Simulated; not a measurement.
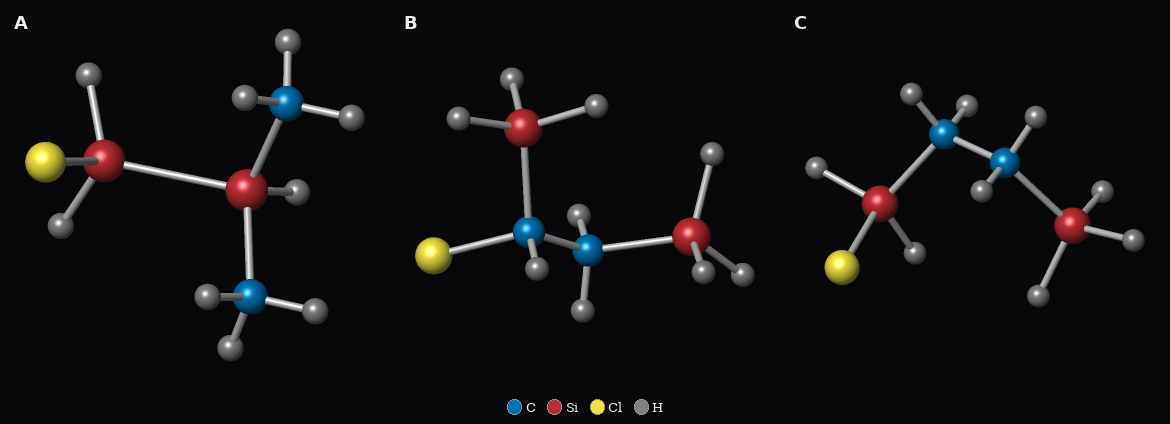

Source: calculation with the program.

```xyz
14
charge 0, multiplicity 1
Si   -0.3900   -0.8222    1.6956
C     0.9659   -0.1298    0.5913
C     0.6855   -0.1676   -0.9145
Si   -0.7439    0.8738   -1.5164
Cl   -0.5541    2.7903   -0.7780
H    -1.6089    0.0289    1.6565
H    -0.7643   -2.1919    1.2455
H     0.0947   -0.8933    3.0997
H     1.1633    0.8987    0.9116
H     1.8792   -0.6934    0.8121
H     0.4801   -1.1935   -1.2470
H     1.5705    0.1567   -1.4742
H    -2.0550    0.3569   -1.0558
H    -0.7359    0.9573   -2.9975
```

### Which picture belongs to the input above?

C. The file holds C2H9ClSi2, `[SiH3]CC[SiH2]Cl`.

Run times: 3 timed runs behind this needed 2.5 to 22 s of wall time each, on 2 threads of AMD EPYC 7R13, plus one NVIDIA H100 GPU for 2 of the runs. Shared hosts and GPUs; development build.
